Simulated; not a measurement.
# Calculations on BNH3F2

### Relaxation

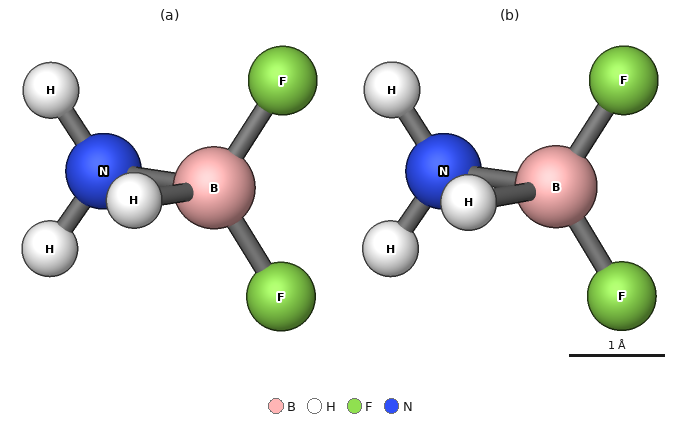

The structure of BNH$_{3}$F$_{2}$ (multiplicity 2) before (left) and after (right) a relaxation, at one scale.

A ball-and-stick model, seen at a tilt.

The run was meant to prepare an end point of a later path (reaction) calculation, from a guessed geometry; whether the relaxed structure still is that end point isn't judged here.

All numbers below come from an electronic-structure code, UKS PBE0-D4/def2-SVP.

Input
```yaml
crystal:
  periodic: [false, false, false]
  atoms:
    - { symbol: B, position_ang: [-0.021939, 0.098014, 0.461794] }
    - { symbol: H, position_ang: [-0.031285, -1.120481, 0.24274] }
    - { symbol: F, position_ang: [1.062828, 0.696255, -0.094778] }
    - { symbol: "N", position_ang: [-1.268803, 0.175475, -0.389173] }
    - { symbol: H, position_ang: [-2.133633, -0.218715, -0.023375] }
    - { symbol: H, position_ang: [-1.176867, 0.041575, -1.394152] }
    - { symbol: F, position_ang: [-0.232101, 0.327876, 1.781945] }
magnetization:
  spin_polarized: true
  initial_magnetization: 1
basis:
  gaussian: { orbitals: def2-SVP }
hamiltonian:
  xc: pbe0
  dispersion: d4
relax:
  f_tol: 0.03
  max_steps: 50
```

Launched with:
```bash
dft run input.yaml --threads 2 --pin off --max-ram 3072MiB --backend cpu --events-out ev --progress --plain --runs-dir out
```

### Summarise the run.

Over 5 accepted moves (6 points after the start) the energy falls by 2.08 kcal/mol. Largest force component: 1.5 eV/Å at the start, 0.016 eV/Å at the end. The line search rejected the trial step at point 5 of the run, counted from 0. H2 moves most after the best rigid fit: 0.087 Å. Largest moves by element: H 0.087 Å, B 0.061 Å, F 0.019 Å, N 0.010 Å. Near-neighbour distances that change, for instance: B1–H2 1.238 → 1.380 Å, B1–N4 1.512 → 1.486 Å, B1–F3 1.358 → 1.350 Å. Among the angles between lasting bonds that change: H2–B1–F3 111.5° → 108.3°, F3–B1–N4 113.9° → 116.1°.

### Relaxation

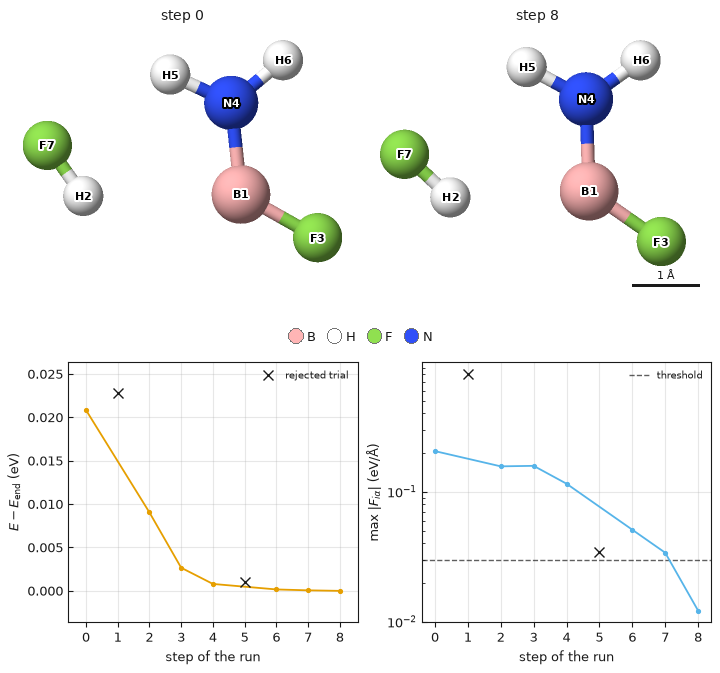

First and last geometry of a relaxation of BNH$_{3}$F$_{2}$ (multiplicity 2), with the history of the run. The picture is a ball-and-stick view, seen face on.

The run was meant to prepare an end point of a later path (reaction) calculation, from a guessed geometry; whether the relaxed structure still is that end point isn't judged here.

The calculation used UKS PBE0-D4/def2-SVP. (collinear spin; force threshold 0.03 eV/Å; at most 50 steps)

### What do the curves and the structures tell?

It converged. The atom that moves furthest after the best rigid fit is H2 (0.19 Å). By element the largest moves are H 0.19 Å, F 0.18 Å, B 0.12 Å, N 0.05 Å. Among the contacts that change: H2–F7 0.928 → 0.940 Å. The energy falls by 0.021 eV in 6 accepted moves (8 points after the start). Largest force component: 0.21 eV/Å at the start, 0.012 eV/Å at the end. The line search rejected the trial steps at points 1, 5 of the run, counted from 0.

```csv
step,"E − E(0), eV","largest force component, eV/Å",note
0,0.0000,0.2053,
1,0.0019,0.8105,rejected
2,-0.0118,0.1567,
3,-0.0182,0.1582,
4,-0.0201,0.1153,
5,-0.0198,0.0343,rejected
6,-0.0207,0.0510,
7,-0.0208,0.0339,
8,-0.0209,0.0122,
```

### Path

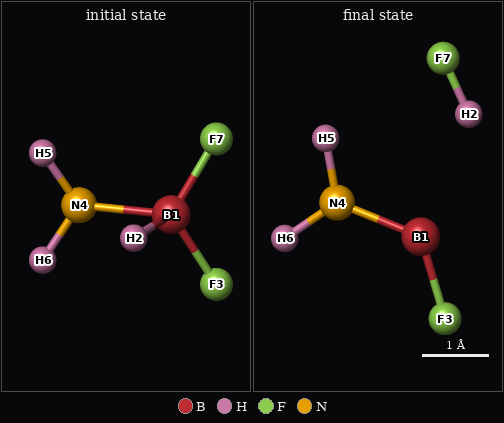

The two relaxed end points of a path for BNH3F2 (multiplicity 2). Style: ball-and-stick. Shown at a tilt.

Computed with an electronic-structure code, UKS PBE0-D4/def2-SVP.

Set-up: 7 movable images; climbing image; force threshold 0.05 eV/Å; iteration limit 60.

Start:
```xyz
7

B    -0.0427    0.1550    0.4607
H    -0.0241   -1.2033    0.2166
F     1.0657    0.6994   -0.0859
N    -1.2637    0.1674   -0.3855
H    -2.1300   -0.2125   -0.0139
H    -1.1731    0.0478   -1.3908
F    -0.2338    0.3462    1.7838
```

End:
```xyz
7

B     0.2563    0.2823   -0.2193
H    -0.1384   -0.5244    1.6756
F     1.2261    0.7701   -0.9686
N    -1.0665    0.1449   -0.5847
H    -1.7335   -0.2443    0.0712
H    -1.4330    0.4149   -1.4922
F    -0.9129   -0.8435    2.1029
```

What barrier does the band find between them, and by what path?

The energy climbs by 1.76 eV to image 4 and then falls by 0.47 eV, so the end point sits at +1.29 eV. Image 1 lies below both ends, at −0.02 eV, which points to an intermediate minimum that so few images don't resolve. Breaking: B1–F7 (1.35 → 1.96 at the top → 2.83 Å), B1–H2 (1.38 → 1.39 at the top → 2.10 Å). Forming: H2–F7 (2.21 → 1.19 at the top → 0.94 Å). The band is converged. At the top, the vibrational analysis gives one imaginary mode (761i cm⁻¹), as a transition state must have.

Energies of the converged images:

```tsv
image	path (Å)	E (eV)
0	0.00	0.000
1	0.79	-0.016
2	1.58	-0.011
3	2.37	0.527
4	3.16	1.757
5	3.71	1.441
6	4.26	1.355
7	4.82	1.319
8	5.37	1.291
```

The geometry at the top of the path:

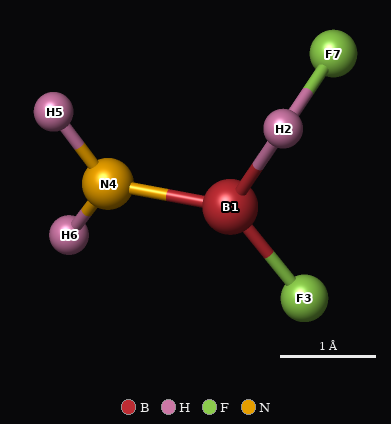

Wall time of the runs: PBE0-D4/def2-SVP relaxation (2 runs, 7 atoms), 22 to 25 s each; PBE0-D4/def2-SVP vibrational analysis, 63 s; PBE0-D4/def2-SVP path search (7 atoms), 6.4 min. They ran on 2 threads of Intel Xeon Platinum 8259CL (Skylake/Cascade Lake). This isn't a like-for-like benchmark. The hosts were shared, and the program was a development build.
